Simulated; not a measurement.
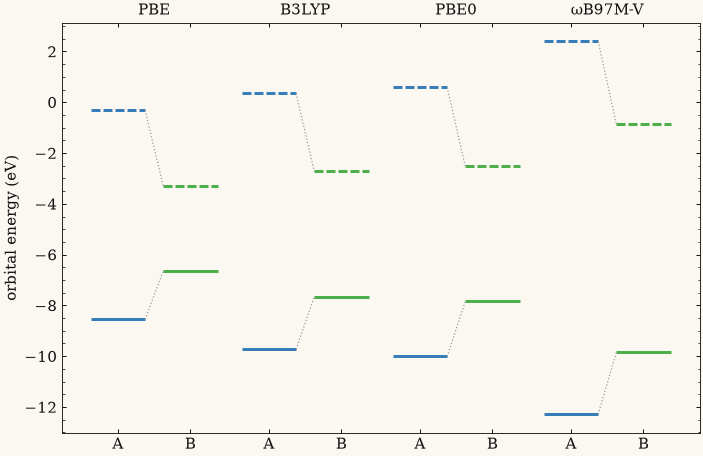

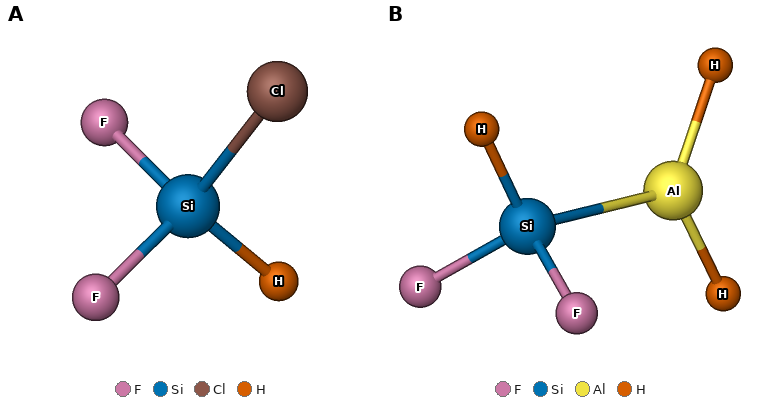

One change: A, SiHClF₂ (SMILES F[SiH](F)Cl), becomes B, AlSiH₃F₂ (SMILES F[SiH](F)[AlH2]). Cl on Si is replaced by AlH₂. HOMO (solid) and LUMO (dashed) computed in def2-TZVPP at PBE0-D4/def2-TZVP geometries, both minima by their frequencies, gas phase. Empty levels above zero depend strongly on the basis.

What does the change do to HOMO and LUMO?

PBE: the HOMO rises by 1.91 eV, the LUMO falls by 2.97 eV, and the separation goes from 8.23 to 3.35 eV. B3LYP: the HOMO rises by 2.07 eV, the LUMO falls by 3.06 eV, and the separation goes from 10.07 to 4.94 eV. PBE0: the HOMO rises by 2.18 eV, the LUMO falls by 3.11 eV, and the separation goes from 10.60 to 5.31 eV. ωB97M-V: the HOMO rises by 2.43 eV, the LUMO falls by 3.25 eV, and the separation goes from 14.68 to 9.00 eV.

Do the functionals agree on the effect?

They agree on the direction for both levels; the HOMO shift lies between 1.91 and 2.43 eV and the LUMO shift between −3.25 and −2.97 eV, while the separations themselves differ by up to 6.5 eV between functionals.
